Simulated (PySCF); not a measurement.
## Electronic structure of C$_{5}$H$_{9}$NO$_{2}$Si (SMILES CCO[C@]([SiH3])(C#N)C=O) in real space

Input file:

```
{"job": {"kind": "nmr", "xc": "PBE0", "basis": "pcSseg-1"}, "charge": 0, "multiplicity": 1}
C      2.341527    -0.212639     0.207586
C      1.396665     0.158204    -0.928033
O      0.186852     0.750775    -0.474770
C     -0.716809    -0.056835     0.259794
Si    -2.197870     1.183306    -0.074038
C     -0.422910    -0.154180     1.656337
N     -0.204178    -0.218140     2.778976
C     -1.120004    -1.354439    -0.318332
O     -0.973491    -1.692251    -1.464787
H      1.926850    -1.015280     0.814940
H      3.288878    -0.546903    -0.206214
H      2.518028     0.648821     0.848217
H      1.180663    -0.717264    -1.550311
H      1.841502     0.934580    -1.555744
H     -1.668891     2.450023     0.407481
H     -2.382930     1.116763    -1.514486
H     -3.370255     0.734875     0.680702
H     -1.632385    -2.003098     0.421026
```

Run with:

```sh
OMP_NUM_THREADS=1 python probes_run.py task.json out
```

Geometry: GFN2-xTB.

Computed with PBE0/pcSseg-1, SCF density, gas phase, non-relativistic in PySCF.

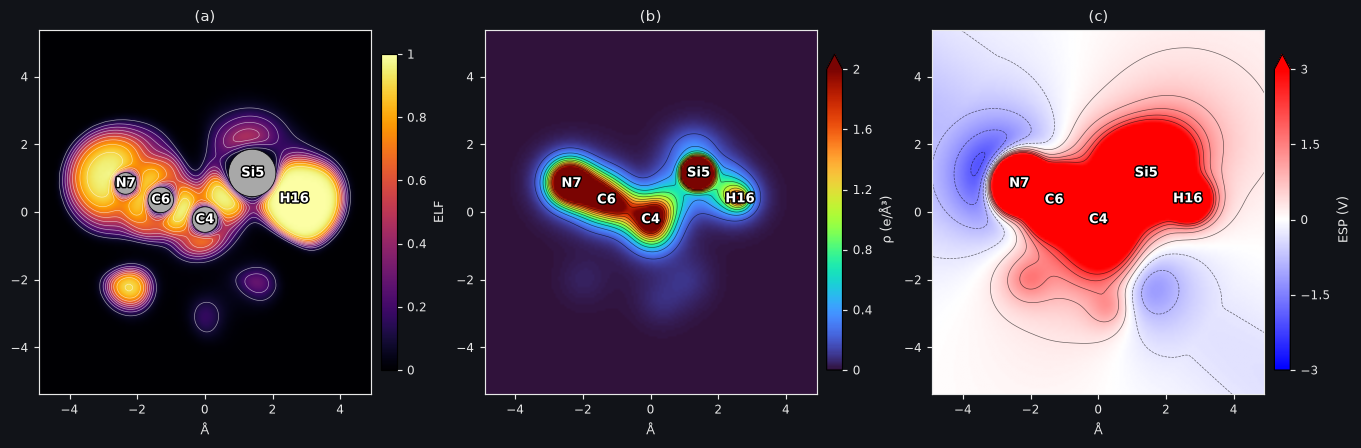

Figure 1. (a) ELF; (b) total electron density; (c) electrostatic potential on the plane of atoms Si5, C4 and C6. Grey discs cover the atomic cores in the ELF map.

Question: Describe what can be read from this map.

Answer: The section cuts through C, Si, N and H sites. C–N (1.15 Å): the density is about 3.6 e/Å³ at the midpoint; the ELF peaks at about 0.85 between the atoms; a multiple bond. C–C (1.43 Å): ρ is about 1.9 e/Å³ halfway; the ELF peaks at about 0.95 between the atoms, as expected for a covalent bond. C–Si (1.96 Å): ρ at the midpoint is about 0.8 e/Å³; the ELF peaks at about 0.95 between the atoms; a shared electron pair. The ELF also peaks beside N7, away from the bonds: lone-pair regions. In this plane, outside the dense part of the molecule, the potential is most negative (−2.0 V) near N7.

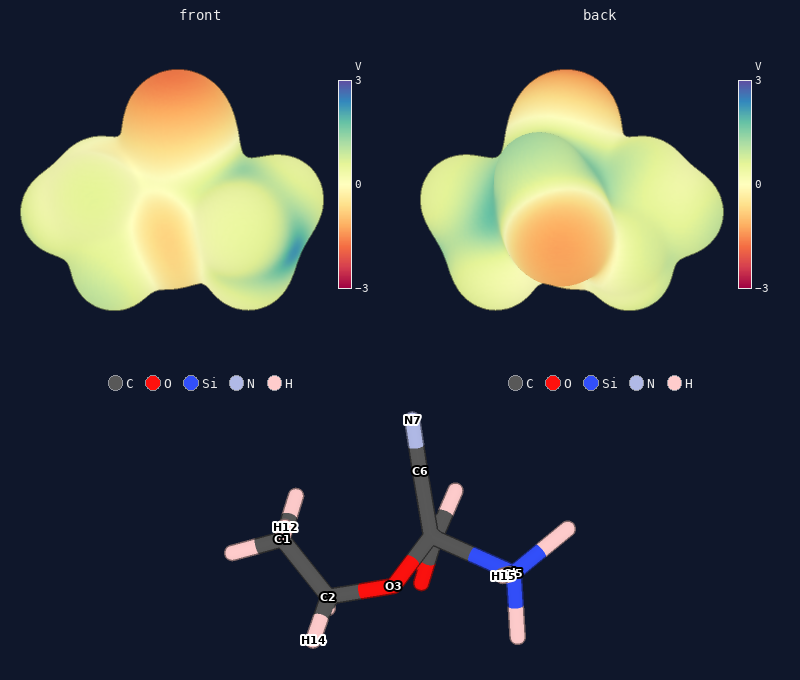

Figure 2. The molecular electrostatic potential painted on the density surface at 0.002 e/bohr³, seen from the front and from behind; the colour scale runs from red (negative) to blue (positive). The bare structure is drawn below in the same view.

Question: Which sites attract a positive test charge, and which a negative one?

Answer: A positive charge is drawn to the negative regions and a negative charge to the positive ones. The most negative region (about −1.6 V) lies over N7, the most positive (about +2.0 V) over Si5. N7 is a likely acceptor of a hydrogen bond.

Question: How polar is the molecule by this calculation?

Answer: Its dipole moment is 1.83 D.

Run time: the PBE0/pcSseg-1 NMR shielding run behind this (18 atoms in its input) took 78 s (wall time) on one thread of Arm Neoverse V1, with a peak memory of 0.9 GiB. The host was shared, so the time is rough.
